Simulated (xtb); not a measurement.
# C$_{2}$H$_{9}$NSi$_{2}$: molecular dynamics (part 2 of 2)

C$_{2}$H$_{9}$NSi$_{2}$, SMILES C1C[SiH2]N[SiH2]1; GFN1-xTB (xtb 6.7.1). The starting geometry was optimised with GFN1-xTB.

Geometry of the input (Å):
```
C  -0.6750  1.1880  0.1425
C  -0.3328  0.1948  1.3186
Si 1.0007  -1.0467  0.7258
N  0.6889  -0.9455  -0.9989
Si -0.4451  0.2844  -1.5314
H  0.0252  2.0354  0.2168
H  -1.6608  1.6306  0.3367
H  -1.2618  -0.3386  1.5760
H  -0.0992  0.7844  2.2149
H  2.3583  -0.6356  1.0422
H  0.7958  -2.3952  1.2217
H  1.1423  -1.5678  -1.6563
H  0.1318  1.1228  -2.5660
H  -1.6683  -0.3109  -2.0427
```

## Log, continued
```
 ---------------------------------------------------------------------------
     1   6 c    3.958 --     5 si   1.026     7 h    0.951     2 c    0.939
                             6 h    0.936
     2   6 c    3.958 --     3 si   1.026     9 h    0.951     1 c    0.939
                             8 h    0.936
     3  14 si   4.399 --     4 n    1.199     2 c    1.026    11 h    0.934
                            10 h    0.933     5 si   0.139
     4   7 n    3.373 --     5 si   1.199     3 si   1.199    12 h    0.888
     5  14 si   4.399 --     4 n    1.199     1 c    1.026    13 h    0.934
                            14 h    0.933     3 si   0.139
     6   1 h    1.003 --     1 c    0.936
     7   1 h    1.006 --     1 c    0.951
     8   1 h    1.003 --     2 c    0.936
     9   1 h    1.006 --     2 c    0.951
    10   1 h    0.992 --     3 si   0.933
    11   1 h    0.993 --     3 si   0.934
    12   1 h    0.951 --     4 n    0.888
    13   1 h    0.993 --     5 si   0.934
    14   1 h    0.992 --     5 si   0.933
 ---------------------------------------------------------------------------

Topologies differ in total number of bonds
Writing topology from bond orders to xtbtopo.mol

 dipole moment from electron density (au)
     X       Y       Z
   0.0568  -0.0781  -0.0826  total (Debye):    0.323

           -------------------------------------------------
          | TOTAL ENERGY              -16.052263043432 Eh   |
          | GRADIENT NORM               0.000023257842 Eh/α |
          | HOMO-LUMO GAP               6.000977823959 eV   |
           -------------------------------------------------
           -------------------------------------------------
          |               Molecular Dynamics                |
           -------------------------------------------------
 trajectories on xtb.trj or xtb.trj.<n>

 MD time /ps        :    0.20
 dt /fs             :    0.25
 SCC accuracy       :    2.00
 temperature /K     :  300.00
 max steps          :   800
 block length (av.) :  5000
 dumpstep(trj) /fs  :   20.00    80
 dumpstep(coords)/fs: 1000.00  4000
 H atoms mass (amu) :     1
 # deg. of freedom  :    42
 SHAKE off
         time (ps)    <Epot>      Ekin   <T>   T     Etot       error
      0    0.00      0.00000   0.1169    0.    0.   -15.93541    0.0000
    200    0.05    -15.91721   0.0475  823.  714.   -15.94116   -0.0006
    400    0.10    -15.95636   0.0628  816.  944.   -15.94110   -0.0007
    600    0.15    -15.97009   0.0713  824. 1072.   -15.94230    0.0005
 average properties
 Epot               :  -15.976512853352004
 Epot (accurate SCC):  -15.996196753419197
 Ekin               :   5.4573500488161501E-002
 Etot               :  -15.921939352863841
 T                  :   820.61736730477958
 normal exit of md()

------------------------------------------------------------------------
------------------------------------------------------------------------
 total:
 *  cpu-time:     0 d,  0 h,  0 min, 15.043 sec
 * ratio c/w:     1.000 speedup
 SCF:
 *  cpu-time:     0 d,  0 h,  0 min,  0.034 sec
 * ratio c/w:     0.999 speedup
 MD:
 *  cpu-time:     0 d,  0 h,  0 min, 14.991 sec
 * ratio c/w:     1.000 speedup
```

## Standard error
```
normal termination of xtb
```

## Trajectory as extended XYZ (Å, eV, eV/Å), 10 frames, from step=0 to step=9
```
14
Properties=species:S:1:pos:R:3 step=0 time_fs=0.0 energy=-436.80433
C    -0.6750    1.1880    0.1425
C    -0.3328    0.1948    1.3186
Si    1.0007   -1.0467    0.7258
N     0.6889   -0.9455   -0.9989
Si   -0.4451    0.2844   -1.5314
H     0.0252    2.0354    0.2168
H    -1.6608    1.6306    0.3367
H    -1.2618   -0.3386    1.5760
H    -0.0992    0.7844    2.2149
H     2.3583   -0.6356    1.0422
H     0.7958   -2.3952    1.2217
H     1.1423   -1.5678   -1.6563
H     0.1318    1.1228   -2.5660
H    -1.6683   -0.3109   -2.0427
14
Properties=species:S:1:pos:R:3 step=1 time_fs=20.0 energy=-435.58382
C    -0.5865    1.3246    0.1358
C    -0.4440    0.2139    1.3848
Si    0.9829   -1.0419    0.6715
N     0.7449   -0.9289   -1.0582
Si   -0.4504    0.2111   -1.4883
H     0.2719    1.9364    0.3938
H    -1.5917    1.6854    0.4865
H    -1.2449   -0.5327    1.5365
H    -0.3553    0.8814    2.2551
H     2.2883   -0.6311    1.0191
H     0.7484   -2.5534    1.0783
H     1.6120   -1.0180   -1.5619
H     0.0273    0.8638   -2.6648
H    -1.8463   -0.4542   -1.8030
14
Properties=species:S:1:pos:R:3 step=2 time_fs=40.0 energy=-435.04561
C    -0.5341    1.2525    0.1520
C    -0.4193    0.1540    1.1971
Si    0.9375   -1.0288    0.7170
N     0.9157   -0.8859   -1.0772
Si   -0.5053    0.2407   -1.4343
H     0.4174    1.7923   -0.0495
H    -1.5608    1.7294    0.2427
H    -1.5074   -0.1467    1.2382
H     0.0401    0.2842    2.2169
H     2.3273   -0.4776    1.1119
H     0.5068   -2.3232    1.3439
H     1.3205   -1.4313   -1.8388
H    -0.4401    1.2279   -2.6175
H    -1.6968   -0.6925   -1.3762
14
Properties=species:S:1:pos:R:3 step=3 time_fs=60.0 energy=-435.20569
C    -0.5141    1.3605    0.1190
C    -0.4274    0.1675    1.2996
Si    0.9593   -1.0877    0.6697
N     0.8621   -0.7270   -1.0160
Si   -0.5139    0.1777   -1.4379
H     0.5650    1.6800    0.3418
H    -1.4021    2.0197    0.2028
H    -1.3381   -0.4744    1.2071
H    -0.6099    0.9222    2.0717
H     2.2927   -0.6463    1.3258
H     0.9144   -2.4326    0.9061
H     1.1528   -1.5620   -1.5368
H    -0.2326    0.6810   -2.8422
H    -1.6954   -0.4867   -1.6650
14
Properties=species:S:1:pos:R:3 step=4 time_fs=80.0 energy=-435.68142
C    -0.4739    1.2712    0.1294
C    -0.4551    0.1706    1.2514
Si    0.9992   -1.0712    0.7508
N     0.8555   -0.8263   -1.0003
Si   -0.5553    0.2107   -1.5240
H     0.3470    2.0038    0.1003
H    -1.3423    1.8133    0.4712
H    -1.4819   -0.0929    1.3469
H    -0.1414    0.5774    2.2450
H     2.2282   -0.6794    1.2273
H     0.4732   -2.4806    0.8057
H     1.5624   -0.8872   -1.7456
H    -0.0426    0.7574   -2.6599
H    -1.9717   -0.2758   -1.4055
14
Properties=species:S:1:pos:R:3 step=5 time_fs=100.0 energy=-435.48807
C    -0.5979    1.2030    0.0671
C    -0.3283    0.2142    1.2767
Si    0.9495   -1.0882    0.7448
N     0.7940   -0.8273   -1.0201
Si   -0.4964    0.2718   -1.5069
H     0.1895    1.9161    0.0659
H    -1.3233    1.9580    0.2423
H    -1.1231   -0.5039    1.5244
H    -0.0719    0.5572    2.3056
H     2.3384   -0.7781    1.2059
H     0.7956   -2.3874    1.6244
H     1.5476   -1.3000   -1.5589
H    -0.5425    1.1292   -2.7386
H    -1.6115   -0.7832   -1.8760
14
Properties=species:S:1:pos:R:3 step=6 time_fs=120.0 energy=-435.20757
C    -0.7041    1.2243    0.1381
C    -0.3336    0.2603    1.3670
Si    0.9910   -1.0824    0.7202
N     0.7889   -0.8692   -0.9914
Si   -0.4545    0.2193   -1.5431
H    -0.0117    2.2378    0.3658
H    -1.6527    1.7675    0.4216
H    -1.3115   -0.2802    1.7470
H    -0.2407    1.1499    2.0602
H     2.4772   -0.6810    0.7487
H     0.5197   -2.4111    0.9793
H     0.7739   -1.6729   -1.6518
H     0.2262    1.3043   -2.4527
H    -1.5125   -0.5171   -2.0547
14
Properties=species:S:1:pos:R:3 step=7 time_fs=140.0 energy=-435.30154
C    -0.7926    1.1182    0.1760
C    -0.2265    0.2229    1.3568
Si    0.9883   -1.0003    0.7204
N     0.6554   -1.0492   -1.0421
Si   -0.4009    0.3013   -1.5373
H    -0.4135    2.1832   -0.0974
H    -1.9345    1.3499    0.2055
H    -1.2417   -0.0222    1.6864
H     0.2716    0.8183    2.1858
H     2.1712   -0.9439    1.5638
H     0.7711   -2.3095    1.2481
H     1.2564   -1.6774   -1.6244
H     0.2671    0.9750   -2.5862
H    -1.6639    0.1567   -2.2101
14
Properties=species:S:1:pos:R:3 step=8 time_fs=160.0 energy=-435.12703
C    -0.8769    1.0722    0.1325
C    -0.2251    0.3456    1.3746
Si    1.0013   -1.0603    0.7286
N     0.5389   -1.0659   -0.9603
Si   -0.3297    0.3503   -1.5631
H    -0.5526    1.9964    0.3260
H    -1.9919    1.0610    0.0418
H    -0.7884   -0.3058    1.9826
H     0.1424    1.0633    2.0540
H     2.2000   -0.4179    0.4536
H     0.6539   -2.4732    1.2684
H     1.1378   -1.5861   -1.6571
H     0.4885    1.2689   -2.2725
H    -1.5428   -0.4533   -2.1670
14
Properties=species:S:1:pos:R:3 step=9 time_fs=180.0 energy=-435.16454
C    -0.9734    1.0870    0.1148
C    -0.2345    0.2954    1.3597
Si    1.0550   -1.0379    0.7058
N     0.4928   -1.0782   -0.9320
Si   -0.3249    0.3398   -1.5720
H    -0.7683    2.2027    0.2806
H    -1.8368    0.8519    0.5687
H    -1.0416   -0.0147    2.0653
H     0.3156    1.0117    1.9309
H     2.4706   -0.9830    1.1349
H     1.0567   -2.3296    1.5080
H     0.3534   -1.9347   -1.5241
H     0.6435    1.3731   -2.2356
H    -1.1734    0.2389   -2.8130
```

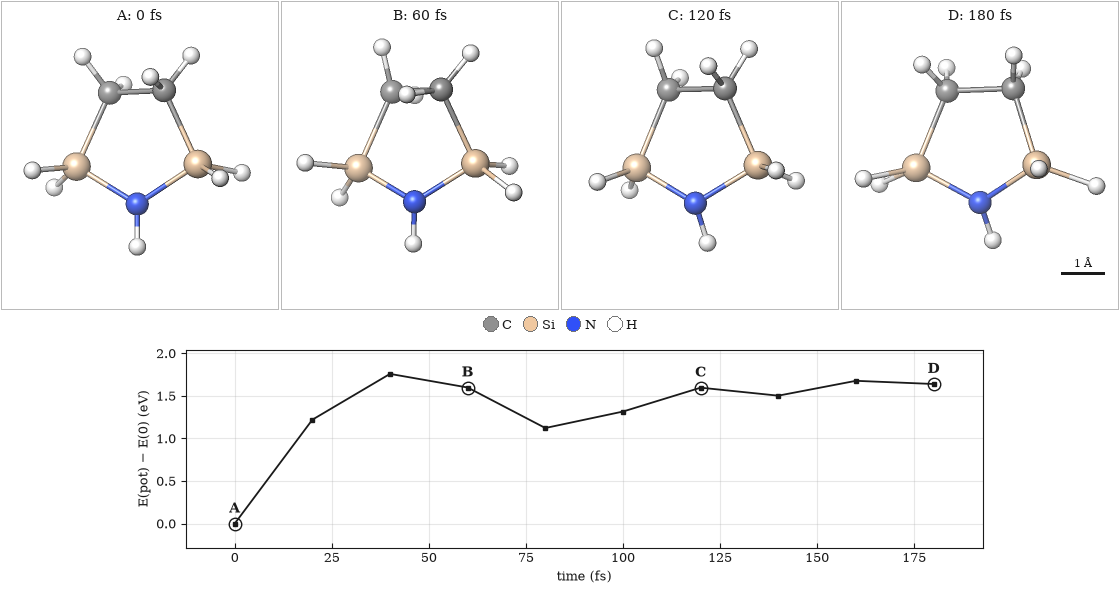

*Frames of the molecular dynamics (ball-and-stick, seen at a tilt) above the curves, on which the letters mark them.*

The trajectory kept here has 10 frames over 180 fs. The potential energy ends 1.640 eV above its first value. After an unweighted best fit of the last frame on the first, the root-mean-square displacement is 0.59 Å, and H14 has moved furthest (1.06 Å).

## Results in brief

- outcome: finished
- trajectory: 10 frames kept, 180 fs
- electrons treated: 30
- potential energy (first step): −16.052263 hartree
- dispersion energy (first step): −0.005777 hartree
- basis functions (first step): 50
- hardware: 1 thread of Intel Xeon @ 2.70GHz, 189 GiB of memory available, shared host
- wall time: 15 s
- peak memory: 0.071 GiB

## Notes

Settings noted for this run: method = gfn1-xtb; task = md; geo = {"prev": "A"}; x = {"md_temperature": 300, "md_time": 0.2, "time_step": 0.25, "md_dump": 20, "hydrogen_mass": 1, "shake": 0, "nvt": "false"}. So short a trajectory is not equilibrated.
